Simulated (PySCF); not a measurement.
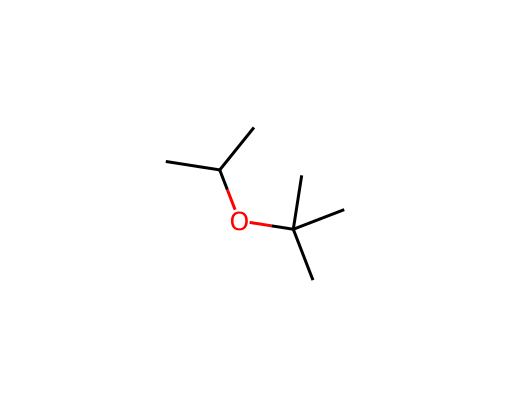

The drawing above gives the connectivity. The computed structure is the end point of a PBE0-D3(BJ)/def2-SVP optimisation. No frequency run is at hand to confirm it as a minimum.

Describe the 3D structure.

The molecule is C₇H₁₆O. As SMILES it reads `CC(C)OC(C)(C)C`. It has no ring. Among its groups: ether. This geometry has Cs symmetry. Coordination: 7 C tetrahedral; 1 O bent.

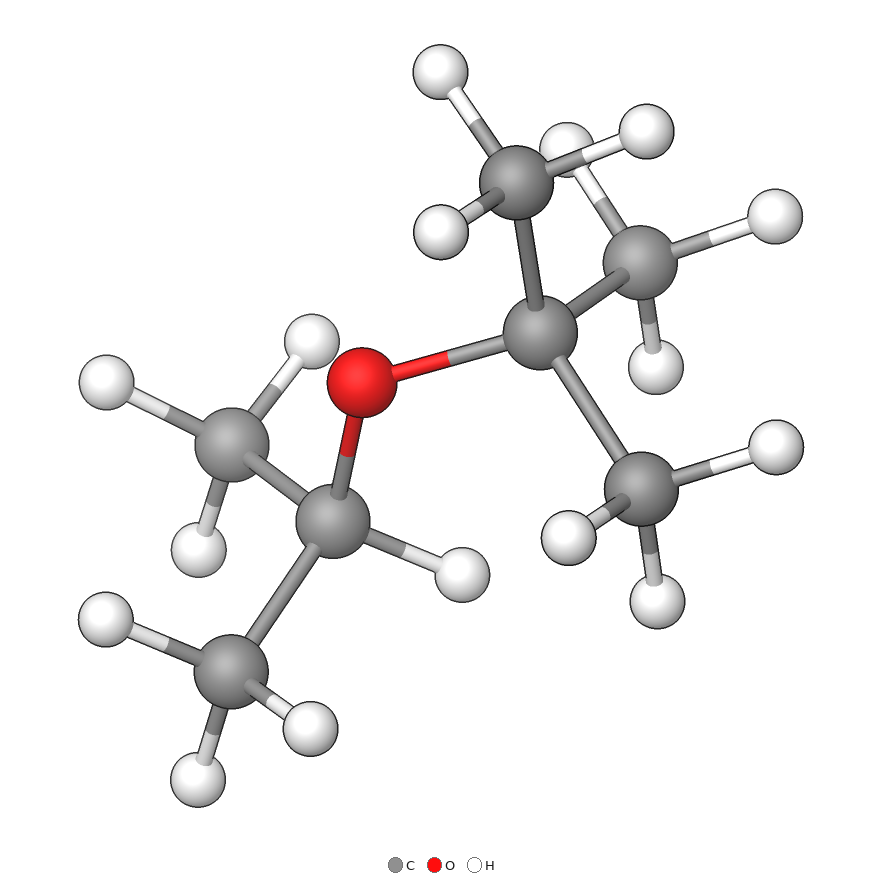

The PBE0-D3(BJ)/def2-SVP geometry optimisation behind this (24 atoms in its input) took 77 s of wall time on one thread (processor not recorded).
